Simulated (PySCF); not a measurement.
```xyz
15
charge 0, multiplicity 1
C     2.6923    0.2724   -0.1324
S     1.6357   -1.1558   -0.3617
C     0.0331   -0.5134   -0.1121
C    -1.0389   -1.4029   -0.2010
C    -2.3207   -0.9250   -0.0107
N    -2.6132    0.3462    0.2573
C    -1.5875    1.1828    0.3397
C    -0.2605    0.8174    0.1668
H     2.5916    0.6857    0.8716
H     3.7111   -0.0928   -0.2621
H     2.4963    1.0408   -0.8810
H    -0.8725   -2.4524   -0.4144
H    -3.1636   -1.6073   -0.0771
H    -1.8298    2.2198    0.5580
H     0.5132    1.5682    0.2510
```

Describe the molecule in this file.

It has 15 atoms: 6 carbon, 7 hydrogen, 1 nitrogen and 1 sulfur (C6H7NS). Its SMILES string is `CSc1ccncc1`. Independent rings (smallest set): 1 of 6 members, 1 of them aromatic. Among its groups: thioether. Coordination: 1 C tetrahedral; 1 S bent; 5 C trigonal planar; 1 N bent.

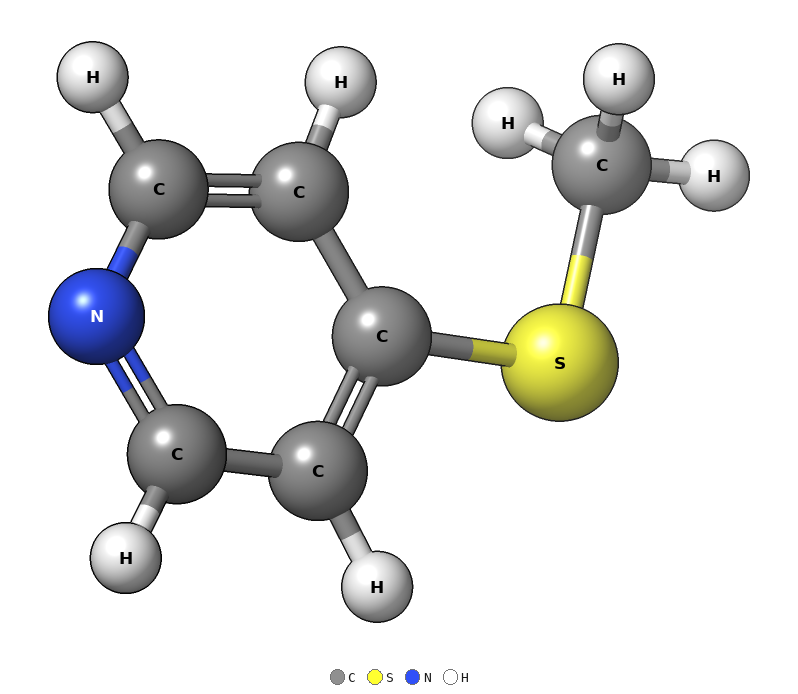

(Drawn from a calculation with PySCF.)

Timing: the KT3/pcSseg-2 NMR shielding run behind this (15 atoms in its input) took 3.3 min on 2 threads of Intel Xeon at 2.5 GHz, with a peak memory of 2.5 GiB. The host was shared with other jobs, which can slow a run.
